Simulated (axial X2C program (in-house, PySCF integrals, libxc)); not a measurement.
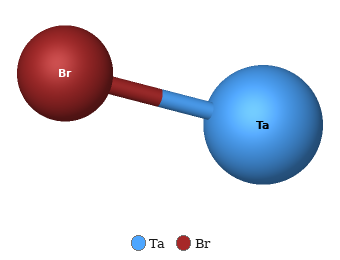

**Figure 1.** The molecule at the reference distance of 2.430 Å.

# Run report: TaBr, relativistic diatomic calculation

TaBr, single determinant with Ω = 1. Level asked for: BLYP, two-component X2C with atomic mean-field Coulomb and Gaunt terms, Ta dyall-cv3z, Br dyall-cv3z (cores contracted) (axial X2C program (in-house, PySCF integrals, libxc)).

### Input file
```
{"zs": [73, 35], "q": 0, "bas": ["dyall-cv3z", "dyall-cv3z"], "levels": ["PBE0", "HF", "BLYP"], "cc": true, "r0": 2.6, "thr": -1.0, "nmax": 90, "npts": 10, "nst": 2, "ntry": 6}
```

The line is the task of a batch: nuclear charges, charge, bases, the levels to run, a first guess of the distance and further settings. This report covers BLYP with spin-orbit coupling. The log is that of the reference distance 2.43 Å.

The run was one of a batch that the task file lists, launched with:
```bash
python <driver script> task.json out
```

### Log
```
two-component X2C + atomic mean field  BLYP
basis functions 287  fitting functions 1481  grid points 5802
iter        total energy     max residual
   1     -18210.250733363     2.23e-01
   2     -18210.260753455     1.91e-02
   3     -18210.257504611     3.64e-02
   4     -18210.263024323     3.63e-03
   5     -18210.263188256     6.74e-04
   6     -18210.263218863     5.80e-04
   7     -18210.263238143     5.27e-04
   8     -18210.263253813     4.93e-04
   9     -18210.263267855     4.86e-04
  10     -18210.263280974     4.92e-04
  11     -18210.263293346     4.88e-04
  12     -18210.263305230     4.87e-04
  13     -18210.263316511     4.83e-04
  14     -18210.263327705     4.89e-04
  15     -18210.263338549     4.85e-04
  16     -18210.263349076     4.79e-04
  17     -18210.263359128     4.69e-04
  18     -18210.263369008     4.76e-04
  19     -18210.263378936     4.70e-04
  20     -18210.263388602     4.62e-04
  21     -18210.263397245     4.74e-04
  22     -18210.263406213     4.78e-04
  23     -18210.263416394     4.67e-04
  24     -18210.263426071     4.59e-04
  25     -18210.263434871     4.57e-04
  26     -18210.263443081     4.60e-04
  27     -18210.263452213     4.54e-04
  28     -18210.263461891     4.41e-04
  29     -18210.263470023     4.40e-04
  30     -18210.263477392     4.47e-04
  31     -18210.263486583     4.36e-04
  32     -18210.263494944     4.32e-04
  33     -18210.263503012     4.29e-04
  34     -18210.263511022     4.24e-04
  35     -18210.263519240     4.13e-04
  36     -18210.263526008     4.19e-04
  37     -18210.263533795     4.10e-04
  38     -18210.263540591     4.12e-04
  39     -18210.263547781     4.08e-04
  40     -18210.263554668     4.10e-04
  41     -18210.263560764     4.22e-04
  42     -18210.263570063     3.93e-04
  43     -18210.263576622     3.99e-04
  44     -18210.263583200     4.04e-04
  45     -18210.263586846     4.61e-04
  46     -18210.263596097     4.26e-04
  47     -18210.263606019     3.88e-04
  48     -18210.263612235     4.03e-04
  49     -18210.263619409     3.91e-04
  50     -18210.263625272     3.67e-04
  51     -18210.263630725     3.67e-04
  52     -18210.263636326     3.70e-04
  53     -18210.263641621     3.65e-04
  54     -18210.263646632     3.59e-04
  55     -18210.263650723     3.47e-04
  56     -18210.263655565     3.47e-04
  57     -18210.263659694     3.40e-04
  58     -18210.263663397     3.33e-04
  59     -18210.263667100     3.51e-04
  60     -18210.263670703     3.87e-04
  61     -18210.263675975     3.53e-04
  62     -18210.263680137     3.71e-04
  63     -18210.263681106     4.95e-04
  64     -18210.263683621     5.44e-04
  65     -18210.263686659     5.72e-04
  66     -18210.263689772     5.95e-04
  67     -18210.263692985     6.11e-04
  68     -18210.263693380     6.90e-04
  69     -18210.263699348     6.34e-04
  70     -18210.263706221     5.57e-04
  71     -18210.263709435     5.88e-04
  72     -18210.263714553     5.67e-04
  73     -18210.263716762     6.28e-04
  74     -18210.263714349     7.82e-04
  75     -18210.263712441     8.90e-04
  76     -18210.263714553     9.06e-04
  77     -18210.263724754     7.58e-04
  78     -18210.263737957     5.25e-04
  79     -18210.263743320     5.23e-04
  80     -18210.263744689     6.31e-04
NOT converged
one-electron -26131.36116655  Coulomb 7793.78500625  exact exchange 0.00000000  xc functional -414.74570412  nuclear repulsion 556.39826086  atomic mean-field constant -14.34014114
```

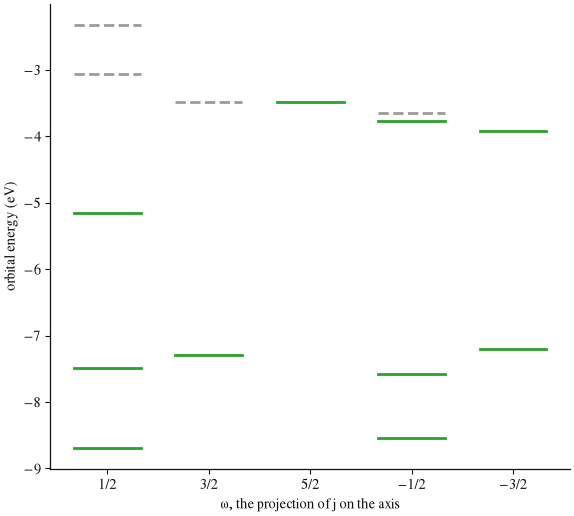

**Figure 2.** Orbital energies near the frontier at 2.43 Å, filled (solid) and empty (dashed). The highest filled spinor (5/2; 100 % Ta d) lies at −3.48 eV, the lowest empty one (−1/2; 68 % Ta s, 14 % Ta d) at −3.66 eV.

### Outcome

- outcome: 2 of 5 points not converged
- hardware: 1 thread of Arm Neoverse V1, 24 GiB of memory available, shared host
- wall time: 16 s

### Diagnosis

2 of the 5 points of the curve did not converge at the level reported and have no energy. The log shown is that of a point that failed. The curve is incomplete.
